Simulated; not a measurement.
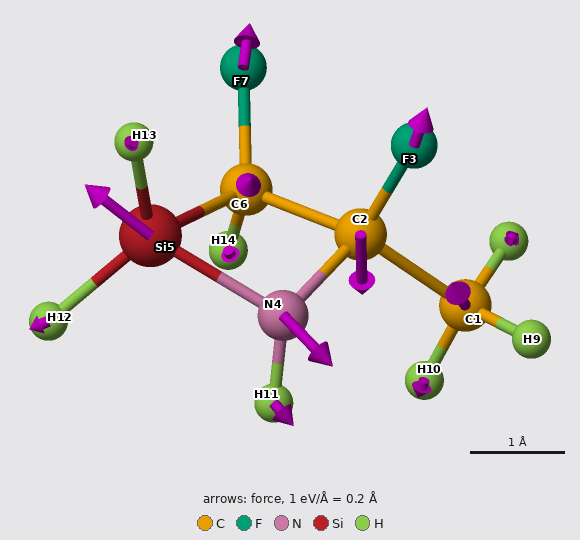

Starting geometry of C$_{3}$H$_{7}$F$_{2}$NSi with the computed forces as purple arrows. Style: ball-and-stick. Shown at a tilt.

The run prepares the start of a later molecular dynamics calculation, from a guessed geometry.

All numbers below come from RKS B3LYP-D4/6-31G. Settings: no spin polarisation; force threshold 0.02 eV/Å; at most 40 steps.

Q: What follows when this structure is relaxed?

A: It isn't relaxed: the largest force vector, on a C atom, is 5.02 eV/Å. The final displacements have little in common with the starting forces (cosine between the two patterns 0.22). The atom that moves furthest after the best rigid fit is an H atom (0.98 Å). Largest moves by element: H 0.98 Å, F 0.28 Å, C 0.20 Å, N 0.17 Å, Si 0.14 Å. Near-neighbour distances that change, for instance: N–Si 1.673 → 1.807 Å, C–F 1.353 → 1.475 Å, C–Si 1.883 → 1.954 Å, C–C 1.578 → 1.512 Å. Bond angles that change, for instance: Si–N–H 111.4° → 137.1°, F–C–C 115.5° → 105.7°, N–Si–H 110.8° → 118.3°. Over 9 accepted moves (10 points after the start) the energy falls by 158.2 kJ/mol. The largest force component goes from 4.6 to 0.014 eV/Å. The line search rejected the trial step at point 6 of the run, counted from 0. Cost: 41 s on 1 thread of AMD EPYC 9R45 96-Core Processor (Zen 5) (shared host), peak memory 0.23 GiB.
